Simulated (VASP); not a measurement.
# TaN: convergence with the SCF threshold and plane-wave cutoff

How sensitive are energy, pressure and forces of TaN to the SCF threshold and plane-wave cutoff? The series runs use PBEsol. The SCF threshold tried: EDIFF = 0.01; EDIFF = 0.001; EDIFF = 1E-04; EDIFF = 1E-05; EDIFF = 1E-06; EDIFF = 1E-08. The plane-wave cutoff tried: ENCUT = 240; ENCUT = 300; ENCUT = 360; ENCUT = 400; ENCUT = 460; ENCUT = 520; ENCUT = 640; ENCUT = 800. The start is a cell from a database of measured crystal structures.

Method: PBEsol; plane waves and PAW (Ta_pv, N), in VASP 6.6.1.

## 1. Set-up

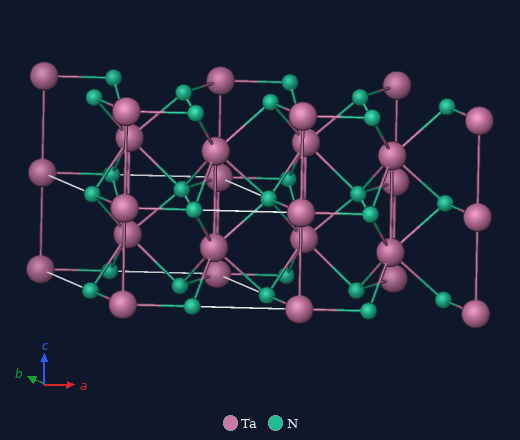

The cell as given, slightly off an axis (tantalum pink, nitrogen teal). 2×1×2 cells are drawn. Some periodic images of atoms are drawn too.

As a file:

```cif
data_structure
_symmetry_space_group_name_H-M 'P-62m'
_symmetry_Int_Tables_number 189
_cell_length_a 5.1960
_cell_length_b 5.1960
_cell_length_c 2.9110
_cell_angle_alpha 90.000
_cell_angle_beta 90.000
_cell_angle_gamma 120.000
_cell_volume 68.06
loop_
_atom_site_label
_atom_site_type_symbol
_atom_site_symmetry_multiplicity
_atom_site_Wyckoff_symbol
_atom_site_fract_x
_atom_site_fract_y
_atom_site_fract_z
_atom_site_occupancy
Ta1 Ta 2 d 0.33333 0.66667 0.50000 1
Ta2 Ta 1 a 0.00000 0.00000 0.00000 1
N1 N 3 f 0.39285 0.00000 0.00000 1
```

## 2. SCF threshold: EDIFF = 0.01

EDIFF stops the electronic loop; forces need it tighter than energies do. PBEsol restores the gradient expansion of exchange and is tuned for the cells of solids.

INCAR reads:

```
SYSTEM = TaN
PREC = Accurate
ENCUT = 520
EDIFF = 0.01
NELM = 100
ISMEAR = -1
SIGMA = 0.05
LREAL = .FALSE.
ALGO = Normal
GGA = PS
NBANDS = 30
LASPH = .TRUE.
LORBIT = 11
LWAVE = .FALSE.
LCHARG = .FALSE.
KPAR = 4
ISIF = 2
```

POSCAR reads:

```
TaN
1.0
    5.1960000000      0.0000000000      0.0000000000
   -2.5980000000      4.4998679981      0.0000000000
    0.0000000000      0.0000000000      2.9110000000
Ta N
3 3
Direct
    0.3333333333      0.6666666667      0.5000000000
    0.6666666667      0.3333333333      0.5000000000
    0.0000000000      0.0000000000      0.0000000000
    0.3928500000      0.0000000000      0.0000000000
    0.6071500000      0.6071500000      0.0000000000
    0.0000000000      0.3928500000      0.0000000000
```

KPOINTS reads:

```
Automatic mesh
0
Gamma
5 5 8
0 0 0
```

Potentials, in the order of the species: Ta_pv and N (PBE family, release 64).

Started as:

```sh
$ mpirun -np 4 vasp_std
```

The log of the run:

```text
[banner, memory and clock lines left out]
running    4 mpi-ranks, on    1 nodes
 distrk:  each k-point on    1 cores,    4 groups
 distr:  one band on    1 cores,    1 groups

 POSCAR found type information on POSCAR TaN
 POSCAR found :  2 types and       6 ions
|                                                                             |
|               ----> ADVICE to this user running VASP <----                  |
|                                                                             |
|     You enforced a specific xc type in the INCAR file but a different       |
|     [... a line on the potential file left out ...]
|     I HOPE YOU KNOW WHAT YOU ARE DOING!                                     |
|                                                                             |

 LDA part: xc-table for (Slater+PW92), standard interpolation
 POSCAR, INCAR and KPOINTS ok, starting setup
 FFT: planning ... GRIDC
 FFT: planning ... GRID_SOFT
 FFT: planning ... GRID
 WAVECAR not read
 entering main loop
       N       E                     dE             d eps       ncg     rms          rms(c)
DAV:   1     0.449721869253E+03    0.44972E+03   -0.26575E+04  1500   0.167E+03
DAV:   2    -0.515963315321E+02   -0.50132E+03   -0.48467E+03  1766   0.477E+02
DAV:   3    -0.800417616427E+02   -0.28445E+02   -0.27981E+02  1840   0.108E+02
DAV:   4    -0.806191533844E+02   -0.57739E+00   -0.57342E+00  1864   0.150E+01
DAV:   5    -0.806342985610E+02   -0.15145E-01   -0.15133E-01  1652   0.192E+00    0.438E+01
DAV:   6    -0.717730115004E+02    0.88613E+01   -0.52671E+01  1926   0.393E+01    0.190E+01
DAV:   7    -0.715257805134E+02    0.24723E+00   -0.23527E+00  1798   0.876E+00    0.105E+01
DAV:   8    -0.714560848190E+02    0.69696E-01   -0.35064E-01  1822   0.378E+00    0.871E-01
DAV:   9    -0.714433193949E+02    0.12765E-01   -0.42765E-02  1620   0.139E+00    0.364E-01
DAV:  10    -0.714427134077E+02    0.60599E-03   -0.12399E-02  1110   0.619E-01
   1 F= -.71442713E+02 E0= -.71438462E+02  d E =-.850353E-02
```

Wall time 15 s (4 MPI ranks of AMD EPYC 7R43, shared host); peak memory 0.71 GiB; 59 s of CPU time.

The logs omit lines about the potential files and the build; timing stands in the text.

From OUTCAR (step 2):

```text
ion  position               nearest neighbor table
   1  0.333  0.667  0.500-   4 2.16   4 2.16   6 2.16   6 2.16   5 2.16   5 2.16   2 3.00   2 3.00
                             2 3.00   3 3.33   3 3.33   3 3.33   3 3.33   3 3.33   3 3.33
   2  0.667  0.333  0.500-   6 2.16   6 2.16   4 2.16   4 2.16   5 2.16   5 2.16   1 3.00   1 3.00
                             1 3.00   3 3.33   3 3.33   3 3.33   3 3.33   3 3.33   3 3.33
   3  0.000  0.000  0.000-   4 2.04   5 2.04   6 2.04   2 3.33   1 3.33   1 3.33   2 3.33   2 3.33
                             2 3.33   1 3.33   1 3.33   2 3.33   2 3.33   1 3.33   1 3.33
   4  0.393  0.000  0.000-   3 2.04   1 2.16   1 2.16   2 2.16   2 2.16
   5  0.607  0.607  0.000-   3 2.04   1 2.16   1 2.16   2 2.16   2 2.16
   6  0.000  0.393  0.000-   3 2.04   2 2.16   2 2.16   1 2.16   1 2.16

  LATTYP: Found a hexagonal cell.
 ALAT       =     5.1960000000
 C/A-ratio  =     0.5602386451

 Subroutine GETGRP returns: Found 12 space group operations
 (whereof 12 operations were pure point group operations)

The static configuration has the point symmetry D_3h.

 Found     25 irreducible k-points:

   k-points           NKPTS =     25   k-points in BZ     NKDIM =     25   number of bands    NBANDS=     30

   dimension x,y,z NGX =    40 NGY =   40 NGZ =   24
   dimension x,y,z NGXF=    80 NGYF=   80 NGZF=   48

   ENCUT  =  520.0 eV  38.22 Ry    6.18 a.u.   9.66  9.66  5.41*2*pi/ulx,y,z

   NELECT =      48.0000    total number of electrons

 k-points in reciprocal lattice and weights: Automatic mesh
   0.00000000  0.00000000  0.00000000       0.005
   0.20000000  0.00000000  0.00000000       0.030
   0.40000000  0.00000000  0.00000000       0.030
   0.20000000  0.20000000  0.00000000       0.030
   0.40000000  0.20000000  0.00000000       0.030
   0.00000000  0.00000000  0.12500000       0.010
   0.20000000  0.00000000  0.12500000       0.060
   0.40000000  0.00000000  0.12500000       0.060
   0.20000000  0.20000000  0.12500000       0.060
[...]
0.20000000  0.20000000  0.50000000       0.030
   0.40000000  0.20000000  0.50000000       0.030

 average (electrostatic) potential at core
       1 -35.7382       2 -35.7382       3 -35.1081       4 -61.9157       5 -61.9157
       6 -61.9157

 E-fermi :   8.3516

 k-point     1 :       0.0000    0.0000    0.0000
  band No.  band energies     occupation
    ...
     21       3.9340      2.00000
     22       4.8716      2.00000
     23       6.2486      2.00000
     24       7.2620      2.00000
     25       7.2620      2.00000
     26       8.7314      0.00100
     27       8.7314      0.00100
     28      10.0036      0.00000
     29      10.0845      0.00000
     30      10.0861      0.00000

 k-point     2 :       0.2000    0.0000    0.0000
  band No.  band energies     occupation
    ...
     20       3.4219      2.00000
     21       4.3993      2.00000
     22       4.4919      2.00000
     23       5.3601      2.00000
     24       6.9466      2.00000
     25       8.5187      0.06823
     26       9.0393      0.00000
     27       9.2117      0.00000
     28       9.2373      0.00000
     29      10.2222      0.00000
    ...

 k-point     3 :       0.4000    0.0000    0.0000
  band No.  band energies     occupation
    ...
     20       3.7700      2.00000
     21       4.0762      2.00000
     22       4.3402      2.00000
     23       5.1589      2.00000
     24       5.9382      2.00000
     25       9.1640      0.00000
     26       9.7351      0.00000
     27      10.2548      0.00000
     28      10.2978      0.00000
     29      10.4354      0.00000
    ...

  Total       -0.9437599     -0.9437599     -1.8014428      0.0000000      0.0000000      0.0000000
  in kB      -22.2157492    -22.2157492    -42.4052810      0.0000000      0.0000000      0.0000000
  external PRESSURE =     -28.9455932 kB  Pullay stress =       0.0000000 kB

  energy-cutoff  :      520.00
  volume of cell :       68.06
      direct lattice vectors                 reciprocal lattice vectors
     5.196000000  0.000000000  0.000000000     0.192455735  0.111114371  0.000000000
    -2.598000000  4.499867998  0.000000000     0.000000000  0.222228741  0.000000000
     0.000000000  0.000000000  2.911000000     0.000000000  0.000000000  0.343524562

 POSITION                                       TOTAL-FORCE (eV/Angst)
 -----------------------------------------------------------------------------------
     -0.00000      2.99991      1.45550         0.000000     -0.000000      0.000000
      2.59800      1.49996      1.45550         0.000000     -0.000000      0.000000
      0.00000      0.00000      0.00000         0.000000     -0.000000      0.000000
      2.04125      0.00000      0.00000        -0.017292     -0.000000     -0.000000
      1.57738      2.73209      0.00000         0.008646      0.014975      0.000000
     -1.02062      1.76777      0.00000         0.008646     -0.014975      0.000000
 -----------------------------------------------------------------------------------
    total drift:                               -0.000004     -0.000007      0.000000

  FREE ENERGIE OF THE ION-ELECTRON SYSTEM (eV)
  ---------------------------------------------------
  free  energy   TOTEN  =       -71.4427134077 eV

  energy  without entropy=      -71.4342098807  energy(sigma->0) =      -71.43846164

 total charge
# of ion       s       p       d       tot
------------------------------------------
    1        0.295   6.267   2.397   8.959
    2        0.295   6.267   2.397   8.959
    3        0.335   6.222   2.430   8.987
    4        1.231   2.548   0.000   3.780
    5        1.231   2.548   0.000   3.780
    6        1.231   2.548   0.000   3.780
--------------------------------------------------
tot          4.619  26.402   7.223  38.244

[... 3 further parts left out ...]
```

The k-mesh is coarse for a metal. The PAW data sets were made with PBE, which is usual practice but a small mismatch for other functionals.

Numbers from this step:

```
electronic steps        : 10
electrons               : 48
bands                   : 30
irreducible k points    : 25
symmetry operations     : 12
free energy (TOTEN)     : -71.4427 eV
energy at zero smearing : -71.4385 eV
Fermi energy            : 8.352 eV
pressure                : -2.895 GPa
metallic                : yes
```

The series starts at -11.9064 eV an atom and -2.89 GPa, after 10 cycles in 15 s.

## 3. SCF threshold: EDIFF = 0.001

Changes to INCAR since step 2:

```diff
@@ -3,3 +3,3 @@
 ENCUT = 520
-EDIFF = 0.01
+EDIFF = 0.001
 NELM = 100
```

POSCAR is that of step 2.

KPOINTS is that of step 2.

Started as:

```sh
$ mpirun -np 4 vasp_std
```

The log of the run:

```text
[banner, memory and clock lines left out]
running    4 mpi-ranks, on    1 nodes
[...]
[... a notice as in an earlier step ...]

 LDA part: xc-table for (Slater+PW92), standard interpolation
 POSCAR, INCAR and KPOINTS ok, starting setup
[...]
entering main loop
       N       E                     dE             d eps       ncg     rms          rms(c)
[... 4 cycles as in an earlier step ...]
DAV:   5    -0.806343569264E+02   -0.15204E-01   -0.15191E-01  1852   0.192E+00    0.438E+01
DAV:   6    -0.717731472929E+02    0.88612E+01   -0.52674E+01  1920   0.393E+01    0.190E+01
DAV:   7    -0.715257985393E+02    0.24735E+00   -0.23523E+00  1798   0.876E+00    0.105E+01
DAV:   8    -0.714560898462E+02    0.69709E-01   -0.35066E-01  1822   0.378E+00    0.870E-01
DAV:   9    -0.714433708992E+02    0.12719E-01   -0.43296E-02  1908   0.139E+00    0.363E-01
DAV:  10    -0.714429504061E+02    0.42049E-03   -0.13977E-02  1700   0.590E-01    0.170E-01
DAV:  11    -0.714425856820E+02    0.36472E-03   -0.40493E-03  1586   0.357E-01
   1 F= -.71442586E+02 E0= -.71438309E+02  d E =-.855270E-02
```

Wall time 16 s (4 MPI ranks); peak memory 0.74 GiB; 62 s of CPU time.

Parts of OUTCAR (step 3):

```text
  Total       -0.9596053     -0.9596053     -1.7816577      0.0000000      0.0000000      0.0000000
  in kB      -22.5887448    -22.5887448    -41.9395463      0.0000000      0.0000000      0.0000000
  external PRESSURE =     -29.0390120 kB  Pullay stress =       0.0000000 kB

 POSITION                                       TOTAL-FORCE (eV/Angst)
 -----------------------------------------------------------------------------------
     -0.00000      2.99991      1.45550         0.000000      0.000000      0.000000
      2.59800      1.49996      1.45550         0.000000      0.000000      0.000000
      0.00000      0.00000      0.00000         0.000000      0.000000      0.000000
      2.04125      0.00000      0.00000        -0.002992      0.000000     -0.000000
      1.57738      2.73209      0.00000         0.001496      0.002591      0.000000
     -1.02062      1.76777      0.00000         0.001496     -0.002591      0.000000
 -----------------------------------------------------------------------------------
    total drift:                               -0.000001     -0.000002      0.000000

  FREE ENERGIE OF THE ION-ELECTRON SYSTEM (eV)
  ---------------------------------------------------
  free  energy   TOTEN  =       -71.4425856820 eV

  energy  without entropy=      -71.4340329855  energy(sigma->0) =      -71.43830933

[... 2 parts as in an earlier step ...]

[... 1 further part left out ...]
[key lines of the parts left out:]
E-fermi :   8.3577
```

Against the run before the energy moves by +0.03 meV an atom and the pressure by -0.01 GPa, after 11 cycles in 16 s.

## 4. SCF threshold: EDIFF = 1E-04

Changes to INCAR since step 3:

```diff
@@ -3,3 +3,3 @@
 ENCUT = 520
-EDIFF = 0.001
+EDIFF = 1E-04
 NELM = 100
```

POSCAR is that of step 3.

KPOINTS is that of step 3.

Started as:

```sh
$ mpirun -np 4 vasp_std
```

The log of the run:

```text
[... set-up lines as in an earlier step ...]
 entering main loop
       N       E                     dE             d eps       ncg     rms          rms(c)
[... 9 cycles as in an earlier step ...]
DAV:  10    -0.714429564035E+02    0.41450E-03   -0.14037E-02  1900   0.590E-01    0.170E-01
DAV:  11    -0.714425920027E+02    0.36440E-03   -0.41217E-03  1902   0.355E-01    0.491E-02
DAV:  12    -0.714425519529E+02    0.40050E-04   -0.26128E-04  1574   0.964E-02
   1 F= -.71442552E+02 E0= -.71438281E+02  d E =-.854126E-02
```

Run time: 17 s. Hardware: 4 MPI ranks; peak memory 0.71 GiB; 66 s of CPU time.

Parts of OUTCAR (step 4):

```text
  Total       -0.9712644     -0.9712644     -1.8077886      0.0000000      0.0000000      0.0000000
  in kB      -22.8631963    -22.8631963    -42.5546572      0.0000000      0.0000000      0.0000000
  external PRESSURE =     -29.4270166 kB  Pullay stress =       0.0000000 kB

 POSITION                                       TOTAL-FORCE (eV/Angst)
 -----------------------------------------------------------------------------------
     -0.00000      2.99991      1.45550         0.000000     -0.000000     -0.000000
      2.59800      1.49996      1.45550        -0.000000     -0.000000     -0.000000
      0.00000      0.00000      0.00000        -0.000000     -0.000000     -0.000000
      2.04125      0.00000      0.00000        -0.006647     -0.000000      0.000000
      1.57738      2.73209      0.00000         0.003324      0.005757      0.000000
     -1.02062      1.76777      0.00000         0.003324     -0.005757     -0.000000
 -----------------------------------------------------------------------------------
    total drift:                               -0.000002     -0.000003      0.000000

  FREE ENERGIE OF THE ION-ELECTRON SYSTEM (eV)
  ---------------------------------------------------
  free  energy   TOTEN  =       -71.4425519529 eV

  energy  without entropy=      -71.4340106924  energy(sigma->0) =      -71.43828132

[... 2 parts as in an earlier step ...]

[... 1 further part left out ...]
[key lines of the parts left out:]
E-fermi :   8.3569
```

Against the run before the energy stays within 0.01 meV an atom; the pressure moves by -0.04 GPa, after 12 cycles in 17 s.

## 5. SCF threshold: EDIFF = 1E-05

Changes to INCAR since step 4:

```diff
@@ -3,3 +3,3 @@
 ENCUT = 520
-EDIFF = 1E-04
+EDIFF = 1E-05
 NELM = 100
```

POSCAR is that of step 4.

KPOINTS is that of step 4.

Started as:

```sh
$ mpirun -np 4 vasp_std
```

The log of the run:

```text
[... set-up lines as in an earlier step ...]
 entering main loop
       N       E                     dE             d eps       ncg     rms          rms(c)
[... 11 cycles as in an earlier step ...]
DAV:  12    -0.714425524488E+02    0.39554E-04   -0.26623E-04  1838   0.964E-02    0.156E-02
DAV:  13    -0.714425518242E+02    0.62461E-06   -0.13743E-05  1252   0.237E-02
   1 F= -.71442552E+02 E0= -.71438282E+02  d E =-.854028E-02
```

It took 18 s on 4 MPI ranks; peak memory 0.72 GiB; 70 s of CPU time.

Parts of OUTCAR (step 5):

```text
  Total       -0.9614522     -0.9614522     -1.8005736      0.0000000      0.0000000      0.0000000
  in kB      -22.6322196    -22.6322196    -42.3848193      0.0000000      0.0000000      0.0000000
  external PRESSURE =     -29.2164195 kB  Pullay stress =       0.0000000 kB

 POSITION                                       TOTAL-FORCE (eV/Angst)
 -----------------------------------------------------------------------------------
     -0.00000      2.99991      1.45550         0.000000      0.000000     -0.000000
      2.59800      1.49996      1.45550         0.000000      0.000000     -0.000000
      0.00000      0.00000      0.00000         0.000000     -0.000000     -0.000000
      2.04125      0.00000      0.00000        -0.006397     -0.000000      0.000000
      1.57738      2.73209      0.00000         0.003199      0.005540      0.000000
     -1.02062      1.76777      0.00000         0.003199     -0.005540     -0.000000
 -----------------------------------------------------------------------------------
    total drift:                               -0.000002     -0.000003      0.000000

  FREE ENERGIE OF THE ION-ELECTRON SYSTEM (eV)
  ---------------------------------------------------
  free  energy   TOTEN  =       -71.4425518242 eV

  energy  without entropy=      -71.4340115425  energy(sigma->0) =      -71.43828168

[... 2 parts as in an earlier step ...]

[... 1 further part left out ...]
[key lines of the parts left out:]
E-fermi :   8.3567
```

Against the run before the energy stays within 0.01 meV an atom; the pressure moves by +0.02 GPa, after 13 cycles in 18 s.

## 6. SCF threshold: EDIFF = 1E-06

Changes to INCAR since step 5:

```diff
@@ -3,3 +3,3 @@
 ENCUT = 520
-EDIFF = 1E-05
+EDIFF = 1E-06
 NELM = 100
```

POSCAR is that of step 5.

KPOINTS is that of step 5.

Started as:

```sh
$ mpirun -np 4 vasp_std
```

The log of the run:

```text
[... set-up lines as in an earlier step ...]
 entering main loop
       N       E                     dE             d eps       ncg     rms          rms(c)
[... 11 cycles as in an earlier step ...]
DAV:  12    -0.714425524665E+02    0.39536E-04   -0.26641E-04  1878   0.964E-02    0.156E-02
DAV:  13    -0.714425520350E+02    0.43144E-06   -0.15954E-05  1796   0.235E-02    0.525E-03
DAV:  14    -0.714425519525E+02    0.82568E-07   -0.82568E-07  1182   0.731E-03
   1 F= -.71442552E+02 E0= -.71438282E+02  d E =-.854065E-02
```

Wall time 20 s (4 MPI ranks); peak memory 0.73 GiB; 77 s of CPU time.

From OUTCAR (step 6):

```text
  Total       -0.9677565     -0.9677565     -1.8081213      0.0000000      0.0000000      0.0000000
  in kB      -22.7806219    -22.7806219    -42.5624887      0.0000000      0.0000000      0.0000000
  external PRESSURE =     -29.3745775 kB  Pullay stress =       0.0000000 kB

 POSITION                                       TOTAL-FORCE (eV/Angst)
 -----------------------------------------------------------------------------------
     -0.00000      2.99991      1.45550         0.000000     -0.000000     -0.000000
      2.59800      1.49996      1.45550         0.000000     -0.000000     -0.000000
      0.00000      0.00000      0.00000         0.000000     -0.000000     -0.000000
      2.04125      0.00000      0.00000        -0.006472     -0.000000      0.000000
      1.57738      2.73209      0.00000         0.003236      0.005605      0.000000
     -1.02062      1.76777      0.00000         0.003236     -0.005605     -0.000000
 -----------------------------------------------------------------------------------
    total drift:                               -0.000002     -0.000003      0.000000

  FREE ENERGIE OF THE ION-ELECTRON SYSTEM (eV)
  ---------------------------------------------------
  free  energy   TOTEN  =       -71.4425519525 eV

  energy  without entropy=      -71.4340113005  energy(sigma->0) =      -71.43828163

[... 2 parts as in an earlier step ...]

[... 1 further part left out ...]
[key lines of the parts left out:]
E-fermi :   8.3568
```

Against the run before the energy stays within 0.01 meV an atom; the pressure moves by -0.02 GPa, after 14 cycles in 20 s.

(Part 1 of 3 ends here.)

[Lines on the potential files, build, host, timing and source positions are cut from VASP's logs without a mark.]

[Logs are printed without paths, hosts, clocks, repeated set-up lines and the standing remarks that a program may print on its own settings, such as how far it seeks lower states.]

[Hosts, paths, dates, database ids (printed as entryN), source tags and the programs' standing remarks are cut or masked in the printed files.]

[A measured line is paired with the nearest computed mode of its activity, which favours agreement.]

[In band tables of VASP the shares of atoms and orbitals are scaled to a sum of 1 inside the atoms' spheres.]
